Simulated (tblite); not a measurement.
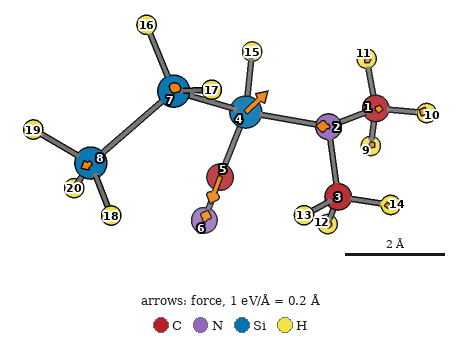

Starting geometry of C$_{3}$H$_{12}$N$_{2}$Si$_{3}$ with the computed forces as orange arrows. The picture is a ball-and-stick view, seen at a tilt.

The calculation used GFN2-xTB geometry optimisation, gas phase (tblite). 

### Is this structure relaxed? If not, where do the atoms go?

It isn't relaxed: the largest force vector, on C5, is 3.95 eV/Å. The final displacements have little in common with the starting forces (cosine between the two patterns 0.04). The energy falls by 21.2 kcal/mol in 167 geometry steps. N6 moves most after the best rigid fit: 2.00 Å. By element the largest moves are N 2.00 Å, C 1.45 Å, H 1.30 Å, Si 0.74 Å. Near-neighbour distances that change, for instance: Si4–C5 1.780 → 1.882 Å, Si4–Si7 2.213 → 2.314 Å, Si7–Si8 2.220 → 2.319 Å, N2–Si4 1.810 → 1.720 Å. Among the angles between lasting bonds that change: C3–N2–Si4 109.7° → 125.2°, Si7–Si4–H15 107.7° → 121.8°, C1–N2–Si4 108.6° → 120.7°. Among other motions, groups turn about Si4–Si7 by about 50°. Cost: 1.9 s on 1 thread of Intel(R) Xeon(R) Platinum 8488C, with other jobs on the host.
